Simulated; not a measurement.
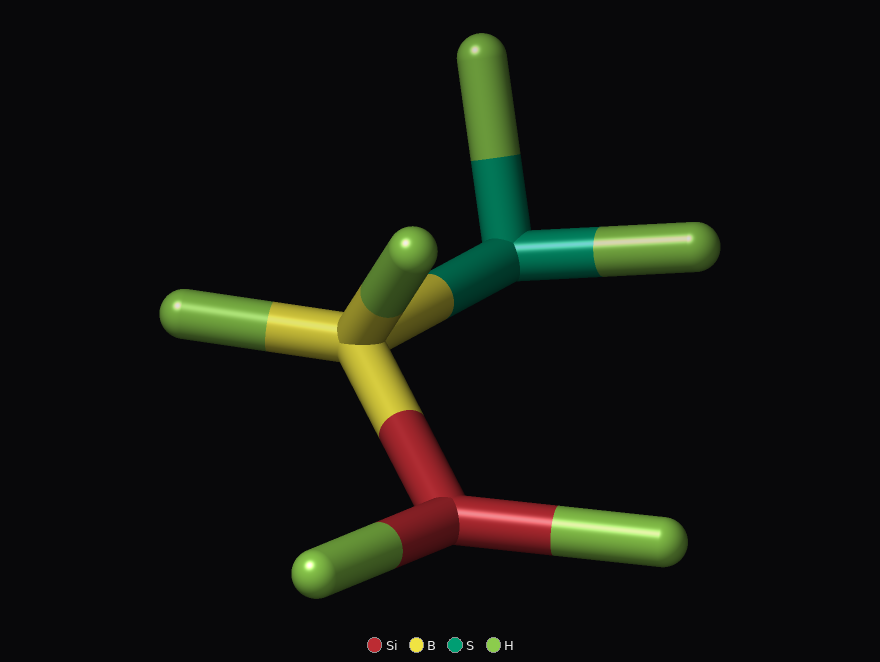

State: charge +1, singlet. Computed geometry: PBE0-D4/def2-TZVP optimisation. No frequency run is at hand to confirm it as a minimum. Method: RKS PBE0-D4/def2-TZVPP.

Predict the main results.

The species is BH₆SSi⁺.
- HOMO energy (Kohn–Sham orbital): −13.14 eV
- LUMO energy (Kohn–Sham orbital): −7.00 eV
- HOMO–LUMO gap: 6.15 eV
- dispersion correction: −12.7 kJ/mol

Time and hardware: the PBE0-D4/def2-TZVPP run behind this (9 atoms in its input) needed 2.9 s on 2 threads of Arm Neoverse V1. The host was shared, and the program was a development build.
